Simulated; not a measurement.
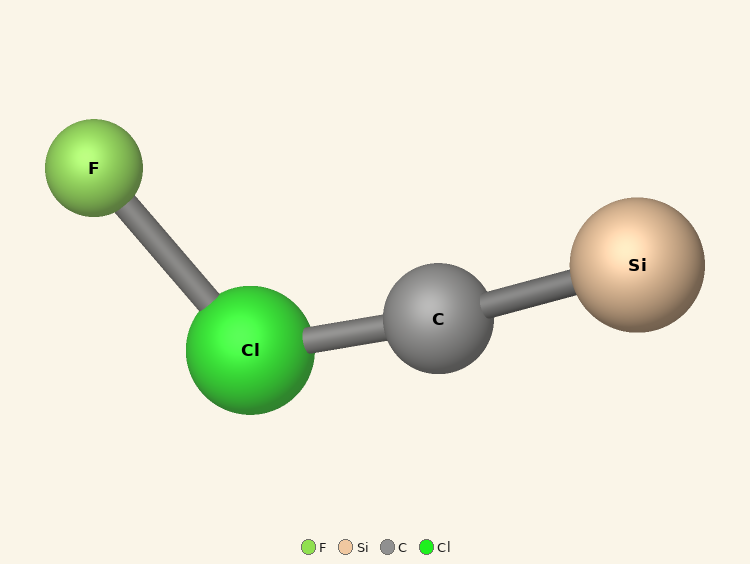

Computed geometry: PBE0-D4/def2-TZVP optimisation. No frequency run is at hand to confirm it as a minimum. Method: RKS PBE0-D4/def2-TZVPP.

Give the HOMO energy (Kohn–Sham orbital) at this level.

−6.69 eV.

Estimate the HOMO–LUMO gap.

2.51 eV.

The PBE0-D4/def2-TZVPP run behind this (4 atoms in its input) took 1.4 s on 2 threads of Arm Neoverse V2. The host was shared with other jobs. The program was a development build.
